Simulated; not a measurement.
Ta3TiN4: geometry relaxation (part 1 of 2)

- system: Ta3TiN4 (P-6m2, 8 atoms in the cell)
- method: DFT PBE, scalar-relativistic, plane waves, PAW, no spin polarisation

The structure was made by a generator, so it may or may not be a known phase. Figures and captions count atoms from 1; the log counts them from 0 in places.

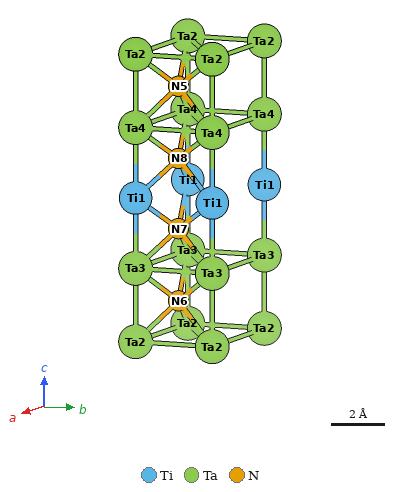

Fig. 1: The structure as given in the input (ball-and-stick view of the cell of the calculation, seen at an oblique angle; atoms are numbered from 1 in the order of the input).

## Key numbers

```tsv
quantity	value
outcome	converged
space group (tolerance 0.01 Å)	P-6m2 (187)
electrons treated	71
free energy	−33842.0261 eV
Fermi energy	17.941 eV
gap on the k-point mesh	none (metallic)
pressure	−8.59 GPa
final volume	87.92 Å³
largest force (length of the vector) at the end	0.003 eV/Å
final cell	a = 2.974 Å, b = 2.974 Å, c = 11.480 Å, α = 90.00°, β = 90.00°, γ = 120.00°
hardware	4 threads of Arm Neoverse V2, 24 GiB of memory available, shared host
wall time	33 s (CPU time 2.1 min)
peak memory	0.51 GiB
```

Spin–orbit coupling is left out, which matters for Ta. The cell holds an odd number of electrons but the run has no spin polarisation, so it comes out as a metal. The cell is under a tension of 8.6 GPa at this level, so it is not at its equilibrium volume.

## Input
```yaml
crystal:
  lattice:
    - [2.9718384269, -2.92e-08, 0.0]
    - [-1.4859191882, 2.5736875883, 0.0]
    - [0.0, 0.0, 11.4952889694]
  atoms:
    - { symbol: Ti, position: [0.0, 0.0, 0.5] }
    - { symbol: Ta, position: [0.0, 0.0, 0.0] }
    - { symbol: Ta, position: [0.0, 0.0, 0.254956] }
    - { symbol: Ta, position: [0.0, 0.0, 0.745044] }
    - { symbol: "N", position: [0.6666666667, 0.3333333333, 0.873276] }
    - { symbol: "N", position: [0.6666666667, 0.3333333333, 0.126724] }
    - { symbol: "N", position: [0.6666666667, 0.3333333333, 0.377876] }
    - { symbol: "N", position: [0.6666666667, 0.3333333333, 0.622124] }
basis:
  ecutwfc: 420
kpoints:
  mp_grid: { grid: [12, 12, 4] }
hamiltonian:
  xc: pbe
scf:
  occupations: { method: gaussian, width: 0.1 }
output:
  forces: true
  stress: true
  eigenvalues: true
  write_density: true
  write_potential: true
  elf: true
  volumetric_format: npy
relax:
  adjacent_minimum: "off"
  f_tol: 0.01
  max_steps: 30
  cell: { stress_tol: 0.1, fix: [volume] }
```

Launched with:
```bash
dft run input.yaml --threads 4 --pin off --max-ram 8192MiB --backend cpu --events-out ev --progress --plain --runs-dir out
```

## Log
```
Engine: dft, aarch64-unknown-linux-gnu
Pseudopotentials: kind: paw
Pseudopotential: Ti, paw, valence charge 12, recommended cutoff 420 eV (normal), Ti.paw
Pseudopotential: Ta, paw, valence charge 13, recommended cutoff 420 eV (normal), Ta.paw
Pseudopotential: N, paw, valence charge 5, recommended cutoff 420 eV (normal), N.paw
Functional definition: PBE
  parameter kappa = 0.804
  parameter beta = 0.06672455060314922
  exchange = pbe_x(kappa = kappa, mu = beta*pi^2/3)
  correlation = pbe_c(beta = beta)
Crystal: 8 atoms, lattice volume = 87.923 Å³
Basis set: ecut = 420 eV, 1695 PW (Γ), exchange–correlation on 40×40×160 points (8 copies of the dense FFT grid, shifted against one another)
Bands: 44, of which v1, the nominal top of the filled ones, is band 36 counted from 1 (35 counted from 0)
Symmetry: 12 space group operations
Space group: P-6m2 (ITA 187), of the structure as read, at distance tolerance 4.4e-5 Å
k-points: 57 of 576 (time reversal used)
Non-local potential: Ti, projectors of the file, l = 0: 3, l = 1: 2, l = 2: 3, l = 3: 1
Non-local potential: Ta, projectors of the file, l = 0: 3, l = 1: 2, l = 2: 2, l = 3: 1
Non-local potential: N, projectors of the file, l = 0: 2, l = 1: 2, l = 2: 1
PAW form: soft (Blöchl's): semilocal exchange-correlation on the pseudo side does not see the compensation charge
PAW one-centre angular grid: Ti, 590 points (default); XC on 64 Gauss nodes
PAW one-centre angular grid: Ta, 590 points (default); XC on 64 Gauss nodes
PAW one-centre angular grid: N, 110 points (default); XC on 64 Gauss nodes
Initial density: superposition of atomic densities (neutral atoms: chi_scale 0, normalization atom), corrected by the library's trained network
Initial wavefunctions: pseudopotential atomic-orbital guess
Functional: x = pbe(κ = 0.804, μ = 0.2195149727645171), c = pbe(β = 0.06672455060314922)
SCF iter   1: F=—  HF=-33842.033297 eV  |F-HF|=—  |Δ(HF+E_count)|=         —  Δρ=8.94e-3  dr2=8.61e-2  ethr=1.77e-3  ⟨swp⟩=4.9  Hψ=9721  notcnv=0
preconditioner: auto → Kerker (q_TF=auto, 2.633 Å⁻¹)  [metal: Δε(μ)=0.023 eV  Ē_g=8.993 eV  σ=0.100 eV  W_gap=0.13  n_scr=26 (ndim 8)  ℏωp=24.7 eV  f_vac=0.000  D(μ)=2.54/eV (n_scr^D=8)]
SCF iter   2: F=—  HF=-33842.027304 eV  |F-HF|=—  |Δ(HF+E_count)|=   5.99e-3  Δρ=5.02e-3  dr2=3.11e-2  ethr=1.21e-4  ⟨swp⟩=1.1  Hψ=2967  notcnv=0
SCF iter   3: F=—  HF=-33842.024789 eV  |F-HF|=—  |Δ(HF+E_count)|=   2.52e-3  Δρ=9.38e-4  dr2=2.12e-3  ethr=4.38e-5  ⟨swp⟩=2.3  Hψ=3343  notcnv=0
SCF iter   4: F=—  HF=-33842.024658 eV  |F-HF|=—  |Δ(HF+E_count)|=   1.31e-4  Δρ=4.31e-4  dr2=6.44e-4  ethr=2.98e-6  ⟨swp⟩=1.2  Hψ=2385  notcnv=0
SCF iter   5: F=—  HF=-33842.024608 eV  |F-HF|=—  |Δ(HF+E_count)|=   5.00e-5  Δρ=1.35e-4  dr2=5.63e-5  ethr=9.07e-7  ⟨swp⟩=2.4  Hψ=3038  notcnv=0
SCF iter   6: F=—  HF=-33842.024603 eV  |F-HF|=—  |Δ(HF+E_count)|=   5.20e-6  Δρ=3.31e-5  dr2=8.33e-6  ethr=7.93e-8  ⟨swp⟩=2.0  Hψ=3069  notcnv=0
SCF iter   7: F=—  HF=-33842.024603 eV  |F-HF|=—  |Δ(HF+E_count)|=   6.07e-7  Δρ=1.35e-5  dr2=4.63e-7  ethr=1.17e-8  ⟨swp⟩=1.5  Hψ=2417  notcnv=0
SCF iter   8: F=-33842.024603 eV  HF=-33842.024603 eV  |F-HF|=2.74e-8  |Δ(HF+E_count)|=   9.88e-9  Δρ=4.42e-6  dr2=4.04e-8  ethr=1.41e-10  ⟨swp⟩=15.2  Hψ=17342  notcnv=0
SCF 1 converged in 8 iterations: F = -33842.024603 eV  dr2 = 4.04e-8
  greatest PAW one-centre occupation: 0.999 electrons in one spin orbital (limit 2), on the Ta atom at site 3 (counted from 0), in its partial waves of l = 0
relax step   1: F+E_penalty+E_count = -33842.02460253 eV  Δ(F+E_penalty+E_count) = +0.000e0 eV  max|allowed force component| = 1.245e-1 eV/Å  Δτ_max = 0.0000 Å  P = -8.782 GPa  Ω = 87.923 Å³  fix = [volume]  reactions: volume -8.782 GPa  (8 SCF iters, dr2 threshold 1.00e-7 eV, accepted)
Basis set: ecut = 420 eV, 1683 PW (Γ), exchange–correlation on 40×40×160 points (8 copies of the dense FFT grid, shifted against one another)
Initial density: handed on by an earlier stage of this run
Initial wavefunctions: those handed on with the density
iter 1 solved again at ethr=6.59e-6 eV; its pass at ethr=3.10e-3 eV (dr2=4.68e-3 eV) is discarded
SCF iter   1: F=—  HF=-33842.024082 eV  |F-HF|=—  |Δ(HF+E_count)|=         —  Δρ=1.52e-3  dr2=4.87e-3  ethr=6.59e-6  ⟨swp⟩=2.2  Hψ=11888  notcnv=0
preconditioner: auto → Kerker (q_TF=auto, 2.633 Å⁻¹)  [metal: Δε(μ)=0.023 eV  Ē_g=8.995 eV  σ=0.100 eV  W_gap=0.13  n_scr=26 (ndim 8)  ℏωp=24.7 eV  f_vac=0.000  D(μ)=3.07/eV (n_scr^D=26)]
SCF iter   2: F=—  HF=-33842.023725 eV  |F-HF|=—  |Δ(HF+E_count)|=   3.58e-4  Δρ=7.97e-4  dr2=1.33e-3  ethr=6.59e-6  ⟨swp⟩=1.0  Hψ=2508  notcnv=0
SCF iter   3: F=—  HF=-33842.023562 eV  |F-HF|=—  |Δ(HF+E_count)|=   1.62e-4  Δρ=1.56e-4  dr2=3.12e-5  ethr=1.87e-6  ⟨swp⟩=1.5  Hψ=2557  notcnv=0
SCF iter   4: F=—  HF=-33842.023561 eV  |F-HF|=—  |Δ(HF+E_count)|=   1.16e-6  Δρ=5.90e-5  dr2=4.87e-6  ethr=4.39e-8  ⟨swp⟩=2.0  Hψ=3554  notcnv=0
iter 5 did not close the SCF: its close was put off for the readings that it lacked (scf_convergence_deferred on its scf_iter line)
SCF iter   5: F=-33842.023560 eV  HF=-33842.023560 eV  |F-HF|=2.78e-7  |Δ(HF+E_count)|=   8.12e-7  Δρ=1.60e-5  dr2=3.96e-7  ethr=6.86e-9  ⟨swp⟩=2.0  Hψ=3125  notcnv=0
SCF iter   6: F=-33842.023560 eV  HF=-33842.023560 eV  |F-HF|=1.28e-7  |Δ(HF+E_count)|=   1.64e-8  Δρ=4.22e-6  dr2=1.38e-7  ethr=5.58e-10  ⟨swp⟩=8.7  Hψ=17462  notcnv=0
the search or the solves at the SCF's close seem to have found levels that the self-consistency loop had missed (the run counts 1). By its estimate they hold under 1e-12 electrons; where the run keeps them, the occupations were computed again with them
SCF 2 converged in 6 iterations: F = -33842.023560 eV  dr2 = 1.38e-7
relax step   2: F+E_penalty+E_count = -33842.02356033 eV  Δ(F+E_penalty+E_count) = +1.042e-3 eV  max|allowed force component| = 9.083e-2 eV/Å  Δτ_max = 0.0077 Å  P = -8.506 GPa  Ω = 87.923 Å³  energy of the carried Pulay correction = +1.601e-16 eV  fix = [volume]  (6 SCF iters, dr2 threshold 8.00e-7 eV, rejected (line search))
iter 1 solved again at ethr=8.83e-7 eV; its pass at ethr=3.10e-3 eV (dr2=6.27e-4 eV) is discarded
SCF iter   1: F=—  HF=-33842.026139 eV  |F-HF|=—  |Δ(HF+E_count)|=         —  Δρ=7.60e-4  dr2=7.14e-4  ethr=8.83e-7  ⟨swp⟩=3.1  Hψ=12392  notcnv=0
preconditioner: auto → Kerker (q_TF=auto, 2.633 Å⁻¹)  [metal: Δε(μ)=0.003 eV  Ē_g=8.991 eV  σ=0.100 eV  W_gap=0.02  n_scr=26 (ndim 8)  ℏωp=24.7 eV  f_vac=0.000  D(μ)=3.00/eV (n_scr^D=14)]
SCF iter   2: F=—  HF=-33842.026031 eV  |F-HF|=—  |Δ(HF+E_count)|=   1.08e-4  Δρ=4.28e-4  dr2=2.22e-4  ethr=8.83e-7  ⟨swp⟩=1.0  Hψ=2510  notcnv=0
SCF iter   3: F=—  HF=-33842.025964 eV  |F-HF|=—  |Δ(HF+E_count)|=   6.70e-5  Δρ=8.14e-5  dr2=8.68e-6  ethr=3.13e-7  ⟨swp⟩=2.6  Hψ=3826  notcnv=0
SCF iter   4: F=—  HF=-33842.025970 eV  |F-HF|=—  |Δ(HF+E_count)|=   6.12e-6  Δρ=3.11e-5  dr2=1.23e-6  ethr=1.22e-8  ⟨swp⟩=2.0  Hψ=3403  notcnv=0
SCF iter   5: F=—  HF=-33842.025974 eV  |F-HF|=—  |Δ(HF+E_count)|=   4.83e-6  Δρ=5.72e-6  dr2=4.57e-8  ethr=1.73e-9  ⟨swp⟩=2.1  Hψ=3450  notcnv=0
SCF iter   6: F=—  HF=-33842.025974 eV  |F-HF|=—  |Δ(HF+E_count)|=   2.58e-9  Δρ=1.60e-6  dr2=2.63e-9  ethr=6.43e-11  ⟨swp⟩=2.0  Hψ=3170  notcnv=0
SCF iter   7: F=—  HF=-33842.025974 eV  |F-HF|=—  |Δ(HF+E_count)|=  6.55e-11  Δρ=4.47e-7  dr2=7.82e-10  ethr=1.00e-12  ⟨swp⟩=8.0  Hψ=13366  notcnv=0
SCF iter   8: F=-33842.025974 eV  HF=-33842.025974 eV  |F-HF|=1.09e-10  |Δ(HF+E_count)|=  5.09e-11  Δρ=1.50e-7  dr2=1.25e-10  ethr=1.00e-12  ⟨swp⟩=6.2  Hψ=11010  notcnv=0
SCF 3 converged in 8 iterations: F = -33842.025974 eV  dr2 = 1.25e-10
relax step   3: F+E_penalty+E_count = -33842.02597448 eV  Δ(F+E_penalty+E_count) = -1.372e-3 eV  max|allowed force component| = 6.856e-2 eV/Å  Δτ_max = 0.0084 Å  P = -8.618 GPa  Ω = 87.923 Å³  fix = [volume]  reactions: volume -8.618 GPa  (8 SCF iters, accepted)
iter 1 solved again at ethr=1.72e-6 eV; its pass at ethr=3.10e-3 eV (dr2=1.22e-3 eV) is discarded
SCF iter   1: F=—  HF=-33842.026167 eV  |F-HF|=—  |Δ(HF+E_count)|=         —  Δρ=4.45e-4  dr2=1.18e-3  ethr=1.72e-6  ⟨swp⟩=1.2  Hψ=9467  notcnv=0
preconditioner: auto → Kerker (q_TF=auto, 2.633 Å⁻¹)  [metal: Δε(μ)=0.006 eV  Ē_g=8.990 eV  σ=0.100 eV  W_gap=0.03  n_scr=26 (ndim 8)  ℏωp=24.7 eV  f_vac=0.000  D(μ)=3.07/eV (n_scr^D=26)]
SCF iter   2: F=—  HF=-33842.026134 eV  |F-HF|=—  |Δ(HF+E_count)|=   3.29e-5  Δρ=2.26e-4  dr2=4.38e-4  ethr=1.67e-6  ⟨swp⟩=1.0  Hψ=2508  notcnv=0
SCF iter   3: F=—  HF=-33842.026115 eV  |F-HF|=—  |Δ(HF+E_count)|=   1.97e-5  Δρ=4.36e-5  dr2=2.19e-5  ethr=6.18e-7  ⟨swp⟩=1.0  Hψ=2508  notcnv=0
SCF iter   4: F=—  HF=-33842.026118 eV  |F-HF|=—  |Δ(HF+E_count)|=   3.22e-6  Δρ=2.08e-5  dr2=1.96e-6  ethr=3.09e-8  ⟨swp⟩=1.2  Hψ=2517  notcnv=0
iter 5 did not close the SCF: its close was put off for the readings that it lacked (scf_convergence_deferred on its scf_iter line)
SCF iter   5: F=-33842.026118 eV  HF=-33842.026118 eV  |F-HF|=3.58e-8  |Δ(HF+E_count)|=   2.16e-7  Δρ=5.16e-6  dr2=5.54e-8  ethr=2.76e-9  ⟨swp⟩=2.3  Hψ=3000  notcnv=0
SCF iter   6: F=-33842.026118 eV  HF=-33842.026118 eV  |F-HF|=7.93e-10  |Δ(HF+E_count)|=  4.87e-10  Δρ=1.71e-6  dr2=2.90e-9  ethr=7.80e-11  ⟨swp⟩=7.1  Hψ=15936  notcnv=0
SCF 4 converged in 6 iterations: F = -33842.026118 eV  dr2 = 2.90e-9
  greatest PAW one-centre occupation: 0.999 electrons in one spin orbital (limit 2), on the Ta atom at site 2 (counted from 0), in its partial waves of l = 0
relax step   4: F+E_penalty+E_count = -33842.02611775 eV  Δ(F+E_penalty+E_count) = -1.433e-4 eV  max|allowed force component| = 1.981e-2 eV/Å  Δτ_max = 0.0017 Å  P = -8.600 GPa  Ω = 87.923 Å³  energy of the carried Pulay correction = +8.003e-17 eV  fix = [volume]  reactions: volume -8.600 GPa  (6 SCF iters, dr2 threshold 2.94e-7 eV, accepted)
iter 1 solved again at ethr=2.79e-7 eV; its pass at ethr=3.10e-3 eV (dr2=1.98e-4 eV) is discarded
SCF iter   1: F=—  HF=-33842.026143 eV  |F-HF|=—  |Δ(HF+E_count)|=         —  Δρ=1.67e-4  dr2=1.94e-4  ethr=2.79e-7  ⟨swp⟩=1.4  Hψ=9489  notcnv=0
preconditioner: auto → Kerker (q_TF=auto, 2.633 Å⁻¹)  [metal: Δε(μ)=0.005 eV  Ē_g=8.990 eV  σ=0.100 eV  W_gap=0.03  n_scr=26 (ndim 8)  ℏωp=24.7 eV  f_vac=0.000  D(μ)=3.05/eV (n_scr^D=26)]
SCF iter   2: F=—  HF=-33842.026139 eV  |F-HF|=—  |Δ(HF+E_count)|=   4.09e-6  Δρ=8.62e-5  dr2=7.34e-5  ethr=2.73e-7  ⟨swp⟩=1.0  Hψ=2508  notcnv=0
SCF iter   3: F=—  HF=-33842.026142 eV  |F-HF|=—  |Δ(HF+E_count)|=   2.94e-6  Δρ=1.75e-5  dr2=3.77e-6  ethr=1.03e-7  ⟨swp⟩=1.0  Hψ=2508  notcnv=0
SCF iter   4: F=—  HF=-33842.026145 eV  |F-HF|=—  |Δ(HF+E_count)|=   2.86e-6  Δρ=8.22e-6  dr2=2.85e-7  ethr=5.31e-9  ⟨swp⟩=1.1  Hψ=2516  notcnv=0
iter 5 did not close the SCF: its close was put off for the readings that it lacked (scf_convergence_deferred on its scf_iter line)
SCF iter   5: F=-33842.026145 eV  HF=-33842.026145 eV  |F-HF|=9.50e-9  |Δ(HF+E_count)|=   3.35e-8  Δρ=2.60e-6  dr2=1.34e-8  ethr=4.02e-10  ⟨swp⟩=2.1  Hψ=3181  notcnv=0
SCF iter   6: F=-33842.026145 eV  HF=-33842.026145 eV  |F-HF|=2.62e-10  |Δ(HF+E_count)|=  9.31e-10  Δρ=9.12e-7  dr2=6.86e-10  ethr=1.89e-11  ⟨swp⟩=6.2  Hψ=14546  notcnv=0
SCF 5 converged in 6 iterations: F = -33842.026145 eV  dr2 = 6.86e-10
relax step   5: F+E_penalty+E_count = -33842.02614460 eV  Δ(F+E_penalty+E_count) = -2.685e-5 eV  max|allowed force component| = 2.760e-3 eV/Å  Δτ_max = 0.0006 Å  P = -8.594 GPa  Ω = 87.923 Å³  energy of the carried Pulay correction = +8.003e-17 eV  fix = [volume]  reactions: volume -8.594 GPa  (6 SCF iters, dr2 threshold 3.11e-8 eV, accepted)
Initial wavefunctions: pseudopotential atomic-orbital guess (no wavefunctions were taken with the density)
iter 1 solved again at ethr=2.30e-7 eV; its pass at ethr=3.10e-3 eV (dr2=1.63e-4 eV) is discarded
SCF iter   1: F=—  HF=-33842.026086 eV  |F-HF|=—  |Δ(HF+E_count)|=         —  Δρ=7.40e-6  dr2=7.10e-9  ethr=2.30e-7  ⟨swp⟩=3.5  Hψ=15993  notcnv=0
eigensolver tolerance schedule: the retry pair's looser diagonalisation over-reported the residual by 23009.82 of it (diagonalisation noise at an unbounded share of the residual, at the tolerance the schedule requests for it); recorded, not acted on — ethr = c·dr2/N_el stays at c = 1.0e-1
preconditioner: auto → Kerker (q_TF=auto, 2.633 Å⁻¹)  [metal: Δε(μ)=0.004 eV  Ē_g=8.991 eV  σ=0.100 eV  W_gap=0.02  n_scr=26 (ndim 8)  ℏωp=24.7 eV  f_vac=0.000  D(μ)=3.02/eV (n_scr^D=14)]
SCF iter   2: F=—  HF=-33842.026096 eV  |F-HF|=—  |Δ(HF+E_count)|=   9.78e-6  Δρ=4.06e-6  dr2=1.86e-9  ethr=1.00e-11  ⟨swp⟩=3.2  Hψ=5795  notcnv=0
iter 3 did not close the SCF: its close was put off for the readings that it lacked (scf_convergence_deferred on its scf_iter line)
SCF iter   3: F=-33842.026096 eV  HF=-33842.026096 eV  |F-HF|=8.00e-10  |Δ(HF+E_count)|=   5.89e-9  Δρ=1.40e-6  dr2=2.60e-10  ethr=2.63e-12  ⟨swp⟩=2.0  Hψ=3436  notcnv=0
iter 4 did not close the SCF: its close was put off for the readings that it lacked (scf_convergence_deferred on its scf_iter line)
SCF iter   4: F=-33842.026096 eV  HF=-33842.026096 eV  |F-HF|=7.28e-12  |Δ(HF+E_count)|=  8.59e-10  Δρ=1.24e-7  dr2=2.40e-11  ethr=1.00e-12  ⟨swp⟩=2.1  Hψ=3090  notcnv=0
iter 5 did not close the SCF: its close was put off for the readings that it lacked (scf_convergence_deferred on its scf_iter line)
SCF iter   5: F=-33842.026096 eV  HF=-33842.026096 eV  |F-HF|=3.64e-11  |Δ(HF+E_count)|=  2.91e-11  Δρ=6.23e-8  dr2=1.21e-11  ethr=1.00e-12  ⟨swp⟩=1.0  Hψ=2508  notcnv=0
iter 6 did not close the SCF: its close was put off for the readings that it lacked (scf_convergence_deferred on its scf_iter line)
SCF iter   6: F=-33842.026096 eV  HF=-33842.026096 eV  |F-HF|=0.00e0  |Δ(HF+E_count)|=  2.91e-11  Δρ=3.43e-8  dr2=3.04e-12  ethr=1.00e-12  ⟨swp⟩=1.0  Hψ=2508  notcnv=0
SCF iter   7: F=-33842.026096 eV  HF=-33842.026096 eV  |F-HF|=0.00e0  |Δ(HF+E_count)|=    0.00e0  Δρ=2.15e-8  dr2=7.20e-13  ethr=1.00e-12  ⟨swp⟩=4.5  Hψ=9324  notcnv=0
SCF 6 converged in 7 iterations: F = -33842.026096 eV  dr2 = 7.20e-13
relax step   6: F+E_penalty+E_count = -33842.02609619 eV  Δ(F+E_penalty+E_count) = +4.841e-5 eV  max|allowed force component| = 2.755e-3 eV/Å  Δτ_max = 0.0000 Å  P = -8.594 GPa  Ω = 87.923 Å³  fix = [volume]  reactions: volume -8.594 GPa  stress off target by 7.37e-3 GPa on what of the cell is left free  SCF on the basis re-selected at this cell (its energy is not comparable with the rows above)  (7 SCF iters)
```

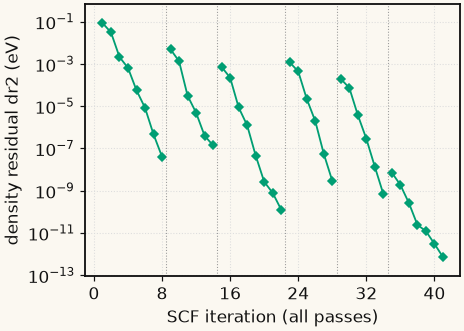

Fig. 2: Convergence of the self-consistent field: density residual dr2 against the SCF iteration. The dotted lines part the SCF passes of the relaxation: geometry steps, rejected trials and re-solves on a re-selected basis. The 6 passes take 6 to 8 iterations each, 41 in all.
